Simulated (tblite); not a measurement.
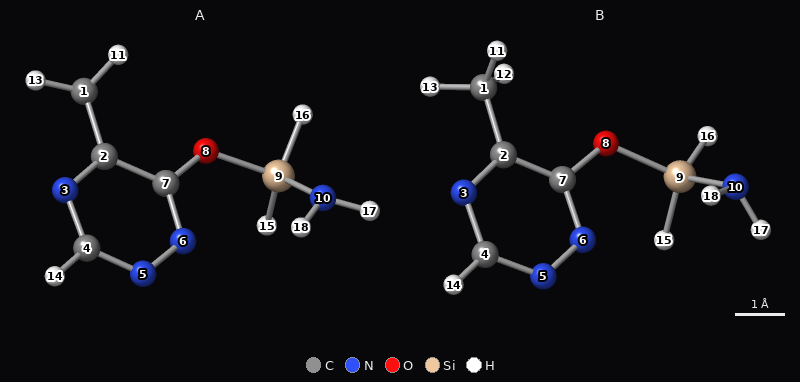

Two geometries of C4H8N4OSi, drawn at one scale. One is the start of a relaxation, the other its converged end. A ball-and-stick model, seen at a tilt.

Method: tblite, GFN2-xTB geometry optimisation, gas phase. 

Q: Which geometry has the lower energy?

A: Structure A is the relaxed one. The atom that moves furthest after the best rigid fit is H18 (0.72 Å). By element the largest moves are H 0.72 Å, N 0.35 Å, O 0.16 Å, C 0.15 Å, Si 0.03 Å. Among the contacts that change: C7–O8 1.401 → 1.312 Å, Si9–N10 1.795 → 1.715 Å, O8–Si9 1.737 → 1.662 Å, C2–N3 1.366 → 1.314 Å. Among the angles between lasting bonds that change: Si9–N10–H17 105.1° → 119.4°, O8–Si9–H16 108.6° → 98.5°, H15–Si9–H16 106.6° → 114.4°. Among other motions, torsion angles change about C1–C2 by about 30°, O8–Si9 by about 20°. Over 111 geometry steps the energy falls by 21.0 kcal/mol.

Time and hardware: the GFN2-xTB geometry optimisation behind this (18 atoms in its input) took 1.2 s on one thread of Intel Xeon at 2.7 GHz, with a peak memory of 0.18 GiB. The host was shared, so the time is rough.
